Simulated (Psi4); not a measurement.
**S2F2 (Thio-thionyl fluoride): HF/def2-SVPD**

Aim: the vertical ionisation energy of S2F2 (Thio-thionyl fluoride) at HF/def2-SVPD, from 2 runs. 

The calculation is run with Psi4 1.11.

1 further run of the same task is left out (set aside as unsound or not needed).

## Step 1: The system as given

S2F2: 4 atoms, total charge 0, spin state singlet. As SMILES, `FS(F)=S`. Geometry: relaxed at PBE0-D4/def2-TZVP.

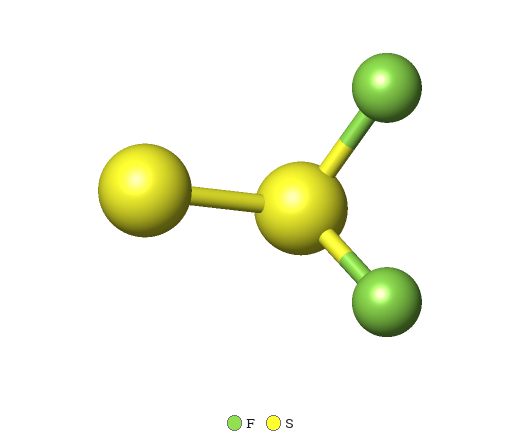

Viewed from a chosen angle; fluorine green, sulfur yellow.

## Step 2: Energy and gradient at HF/def2-SVPD

Input file job.dat:

```
memory 2.2 GB

molecule molecule1 {
  F      0.734930     0.336790     1.199050
  S     -0.480890    -0.090070     0.240730
  F      0.313460    -1.382440    -0.286190
  S     -0.567510     1.135710    -1.153590
  units angstrom
  symmetry c1
}

set basis def2-SVPD
set puream true
set e_convergence 1e-09
set d_convergence 1e-08
set scf_type pk

gradient('hf')
print_variables()
```

On the command line:

```
$ psi4 -i job.dat -o job.out -n 1
```

job.out:

```text
[...]
  Running in c1 symmetry.
[...]
  Nuclear repulsion =  240.671041710624763
[...]
  Multiplicity = 1
[...]
  Nalpha       = 25
  Nbeta        = 25
[...]
    Number of basis functions: 100
[...]
   @RHF iter   1:  -993.34784056197429    4.57197e-02   4.83949e-03 ADIIS/DIIS
[...]
   @RHF iter  13:  -993.45877511213087   -2.72848e-12   3.60068e-09 DIIS
[...]
    Orbital Energies [Eh]
    ---------------------
    Doubly Occupied:
       1A    -92.206863     2A    -91.952758     3A    -26.365677
       4A    -26.365671     5A     -9.214038     6A     -8.989646
       7A     -6.900822     8A     -6.900722     9A     -6.896985
      10A     -6.678052    11A     -6.673646    12A     -6.672962
      13A     -1.681290    14A     -1.624158    15A     -1.147859
      16A     -0.920406    17A     -0.804508    18A     -0.783998
      19A     -0.756050    20A     -0.720890    21A     -0.685622
      22A     -0.658047    23A     -0.527073    24A     -0.426680
      25A     -0.402655
[...]
  @RHF Final Energy:  -993.45877511213087
   => Energetics <=
    Nuclear Repulsion Energy =            240.6710417106247633
    One-Electron Energy =               -1854.3454738618631836
    Two-Electron Energy =                 620.2156570391074411
    Total Energy =                       -993.4587751121308656
[...]
 Multipole Moments:
 ------------------------------------------------------------------------------------
     Multipole            Electronic (a.u.)      Nuclear  (a.u.)        Total (a.u.)
 ------------------------------------------------------------------------------------
 L = 1.  Multiply by 2.5417464519 to convert [e a0] to [Debye]
 Dipole X            :          0.8023404           -1.2613671           -0.4590267
 Dipole Y            :         -1.3299157            1.2580585           -0.0718572
 Dipole Z            :          1.3117863           -1.0982994            0.2134869
 Magnitude           :                                                    0.5113176
[...]
  -Total Gradient:
     Atom            X                  Y                   Z
    ------   -----------------  -----------------  -----------------
       1        0.005272406885     0.003117629561     0.006166734750
       2       -0.007466607771     0.011603079768    -0.011302338478
       3        0.002633484709    -0.007669854531    -0.003150241187
       4       -0.000439283828    -0.007050854804     0.008285844911
[...]
```

Wall time 15 s (1 thread of Intel Xeon Platinum 8175M at 2.50GHz (Skylake/Cascade Lake), shared host); peak memory 0.38 GiB.

## Step 3: The doublet cation: a single-point energy at UHF/def2-SVPD

Input file calc.in:

```
memory 2.2 GB

molecule m {
  1 2
  F
  S 1 1.605866
  F 2 1.605882 1 92.01851
  S 2 1.858539 1 107.91931 3 -109.56975
  symmetry c1
}

set reference uhf
set puream true
set e_convergence 1e-09
set d_convergence 1e-08
set scf_type pk
set maxiter 100

result, w = energy("scf/def2-SVPD", return_wfn=True)
oeprop(w, "MAYER_INDICES", "LOWDIN_CHARGES", "QUADRUPOLE")
```

On the command line:

```
$ psi4 calc.in calc.out -n 1
```

calc.out:

```text
[...]
  Running in c1 symmetry.
[...]
  Nuclear repulsion =  240.671039639156533
[...]
  Multiplicity = 2
[...]
  Nalpha       = 25
  Nbeta        = 24
[...]
    Number of basis functions: 100
[...]
   @UHF iter   1:  -992.89483849910653    4.98722e-01   5.72929e-03 ADIIS/DIIS
[...]
   @UHF iter  20:  -993.10538860693987   -6.82121e-12   5.60211e-09 DIIS
[...]
   @S^2 Observed:                7.710229537E-01
[...]
    Orbital Energies [Eh]
    ---------------------
    Alpha Occupied:
       1A    -92.469451     2A    -92.292137     3A    -26.612124
       4A    -26.612120     5A     -9.478313     6A     -9.327544
       7A     -7.165318     8A     -7.163667     9A     -7.161061
      10A     -7.026635    11A     -7.010695    12A     -7.006752
      13A     -1.921129    14A     -1.861583    15A     -1.447974
      16A     -1.196960    17A     -1.038325    18A     -1.024171
      19A     -1.005331    20A     -0.955703    21A     -0.927799
      22A     -0.918314    23A     -0.810685    24A     -0.745938
      25A     -0.727908
    Alpha Virtual:
[...]
  @UHF Final Energy:  -993.10538860693987
   => Energetics <=
    Nuclear Repulsion Energy =            240.6710396391565325
    One-Electron Energy =               -1840.7897138062533031
    Two-Electron Energy =                 607.0132855601568735
    Total Energy =                       -993.1053886069398686
  UHF NO Occupations:
  HONO-2 :   23  A 1.9956641
  HONO-1 :   24  A 1.9950032
[...]
 Multipole Moments:
 ------------------------------------------------------------------------------------
     Multipole            Electronic (a.u.)      Nuclear  (a.u.)        Total (a.u.)
 ------------------------------------------------------------------------------------
 L = 1.  Multiply by 2.5417464519 to convert [e a0] to [Debye]
 Dipole X            :          0.5142909           -1.0023556           -0.4880647
 Dipole Y            :         -0.4263920            1.3217785            0.8953864
 Dipole Z            :         -0.4116564            1.2760114            0.8643549
 Magnitude           :                                                    1.3367997
 L = 2.  Multiply by 1.3450342976 to convert [e a0^2] to [Debye ang]
 Quadrupole XX       :       -126.8304804          107.8892000          -18.9412804
 Quadrupole XY       :         64.4096381          -65.8751303           -1.4654922
[...]
```

It took 8.7 s on 1 thread of Intel Xeon Platinum 8175M at 2.50GHz (Skylake/Cascade Lake), shared host; peak memory 0.38 GiB.

## Step 4: What came out

Level: HF/def2-SVPD.

| quantity | value |
| --- | --- |
| singlet S2F2: total energy | -993.45878 Eh |
| singlet S2F2: dipole moment | 1.30 D |
| singlet S2F2: HOMO energy | -10.96 eV |
| singlet S2F2: LUMO energy | 1.14 eV |
| singlet S2F2: HOMO–LUMO gap | 12.09 eV |
| singlet S2F2: largest force on an atom | 0.917 eV/Å |
| doublet cation: total energy | -993.10539 Eh |
| doublet cation: HOMO energy (highest over α and β) | -19.11 eV |
| doublet cation: LUMO energy (lowest over α and β) | -8.46 eV |
| doublet cation: ⟨S²⟩ | 0.771 |
| vertical ionisation energy (to the doublet cation) | 9.616 eV |

In words: Removing an electron at fixed nuclei costs 9.62 eV (222 kcal/mol). The largest force (singlet S2F2) is 0.92 eV/Å: the shape isn't a stationary point for this species at this level. The negative HOMO energy of the first species, 10.96 eV, lies 1.34 eV above that difference.
